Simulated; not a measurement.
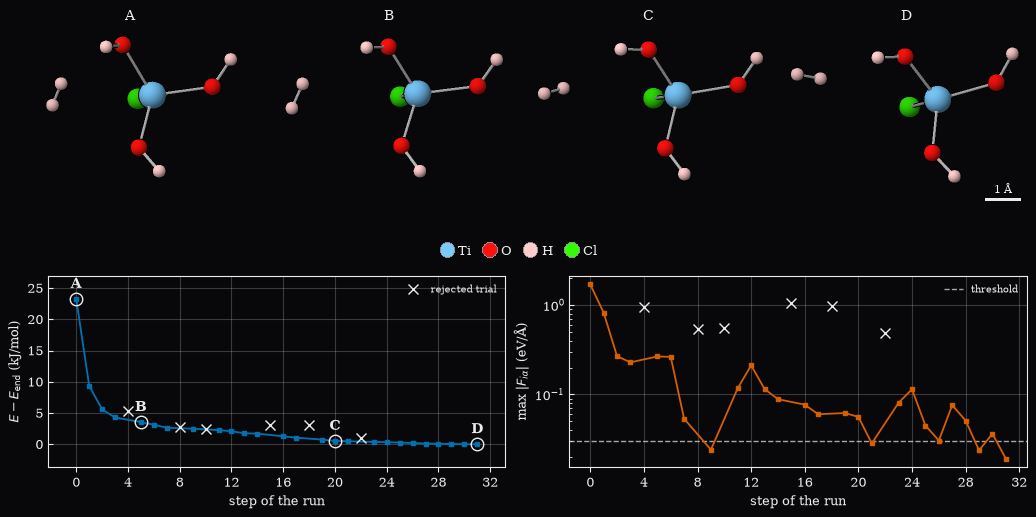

Frames of a relaxation of TiH₅O₃Cl, marked on the history of the run. Style: ball-and-stick. Shown face on.

The run was meant to prepare an end point of a later path (reaction) calculation, from a guessed geometry; whether the relaxed structure still is that end point isn't judged here.

All numbers below come from an electronic-structure code, RKS PBE0-D4/def2-SVP. Settings: no spin polarisation; force threshold 0.03 eV/Å; at most 50 steps.

> Describe the path.

Over 25 accepted moves (31 points after the start) the energy falls by 23.2 kJ/mol. The largest force component goes from 1.7 to 0.019 eV/Å. The line search rejected the trial steps at points 4, 8, 10, 15, 18, 22 of the run, counted from 0. The forces were under the threshold at step 9 (counted from 0), but the run went on from there. The largest move after the best rigid fit is that of an H atom, 1.29 Å. By element the largest moves are H 1.29 Å, O 0.54 Å, Cl 0.40 Å, Ti 0.32 Å. Some distances before and after: H–Ti 2.904 → 4.143 Å, H–Ti 2.658 → 3.525 Å, O–Ti 1.863 → 1.764 Å, H–H 0.720 → 0.763 Å. Among the angles between lasting bonds that change: Ti–O–H 123.3° → 133.3°, O–Ti–O 106.6° → 110.0°, O–Ti–Cl 111.4° → 108.3°. Among other motions, groups turn about O–Ti by about 40°. Cost: 2.1 min on 4 threads of Intel(R) Xeon(R) Platinum 8259CL CPU @ 2.50GHz (Skylake/Cascade Lake), on a shared host, peak memory 0.33 GiB. From step 0 to 5: an H atom moves most (0.58 Å), energy −19.7 kJ/mol. From step 5 to 20: H atoms move most (0.46 Å), energy −3.02 kJ/mol. From step 20 to 31: an H atom moves most (0.61 Å), energy −0.52 kJ/mol.

Limits of the set-up: the start holds two separate molecules, 2.2 Å apart at their closest, whose relative position is a soft coordinate.
